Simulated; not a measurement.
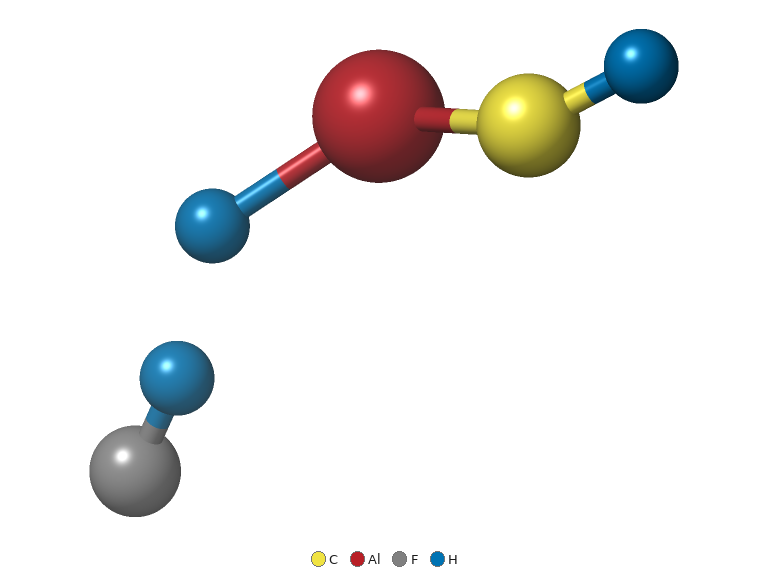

Rendered structure (ball-and-stick style).

State: charge −1, singlet. The computed structure is the end point of a PBE0-D4/def2-TZVPD optimisation. No frequency run is at hand to confirm it as a minimum.

Question: Give the formula.

Answer: CH₃AlF⁻, 6 atoms: 1 carbon, 3 hydrogen, 1 aluminium and 1 fluorine. Judged by distances it falls into 2 fragments: CH2Al, HF.

Question: Which point group does it belong to?

Answer: C1.

Question: Count the bonded pairs by element.

Answer: 1 C–Al, 1 F–H, 1 C–H, 1 Al–H. Sticks follow a distance rule.

Question: How many sets of symmetry-equivalent atoms are there?

Answer: 6: 1 C, 1 Al, 1 F, 1 H, 1 H, 1 H.

Time and hardware: the PBE0-D4/def2-TZVPD run behind this (6 atoms in its input) took 23 s on 2 threads of Arm Neoverse V2. The host was shared, and the program was a development build.
